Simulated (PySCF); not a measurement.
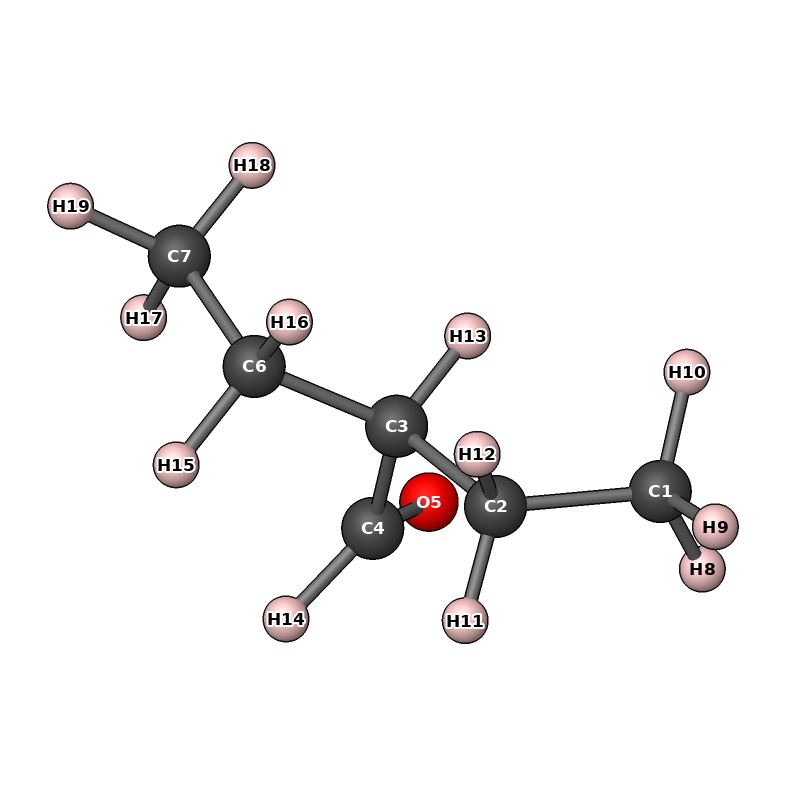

The questions are on isotropic NMR shieldings of the C atoms. Geometry: a frame of a GFN2-xTB molecular-dynamics simulation, not a minimum. Properties computed with GIAO PBE0/pcSseg-1 NMR shielding, non-relativistic, gas phase (PySCF 2.14.0).

Q: Which C atom is the most shielded (lowest chemical shift)?

A: C7 (173.3 ppm).

Q: Which C atom is the least shielded (highest chemical shift)?

A: C4 (−29.9 ppm).

Q: How wide is the range of C shifts?

A: 203.2 ppm.

List the isotropic NMR shieldings of the C atoms.

```csv
atom,σ (ppm)
C1,168.9
C2,156.1
C3,120.9
C4,−29.9
C6,159.3
C7,173.3
```

Cost: the PBE0/pcSseg-1 NMR shielding run behind this (19 atoms in its input) took 67 s of wall time on one thread (processor not recorded).
